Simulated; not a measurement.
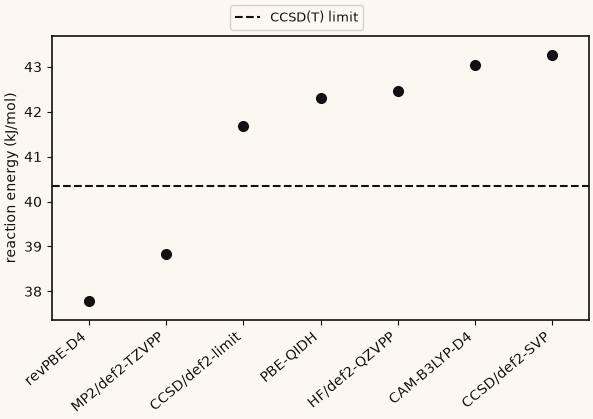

Electronic reaction energy of CH₆BNSSi (C[SiH]1SB1N) + BHSeCl₂ (ClB(Cl)[SeH]) → CH₃BCl₂Se (C[Se]B(Cl)Cl) + BSiNH₄S (NB1[SiH2]S1) (SMILES in brackets) at several levels (functionals in def2-TZVPP unless a basis is named), isolated molecules at PBE0-D4 triple-zeta geometries, minima by their frequencies, no zero-point or thermal terms. The line is frozen-core CCSD(T) at the basis limit (MP2 extrapolated from triple and quadruple zeta, plus CCSD(T) less MP2 in a smaller set). PBE-QIDH holds a correlation term that converges slowly with the basis, so part of the distance to the limit is basis error. No dispersion term is added to PBE-QIDH. The distance of MP2/def2-TZVPP and CCSD/def2-SVP to the limit includes basis error.

**What range do the values span, the line included?**

From 37.8 kJ/mol (revPBE-D4) to 43.3 kJ/mol (CCSD/def2-SVP).

**Give the values.**

```tsv
level	kJ/mol	less CCSD(T) limit
revPBE-D4	37.8	−2.6
MP2/def2-TZVPP	38.8	−1.5
CCSD/def2-limit	41.7	1.3
PBE-QIDH	42.3	2.0
HF/def2-QZVPP	42.5	2.1
CAM-B3LYP-D4	43.0	2.7
CCSD/def2-SVP	43.3	2.9
CCSD(T) limit	40.3	0.0
```

Caveats: no scalar relativity up to krypton; outer-core shells are correlated without core-valence functions, which makes the correlated values less sure; one conformer of each flexible molecule.
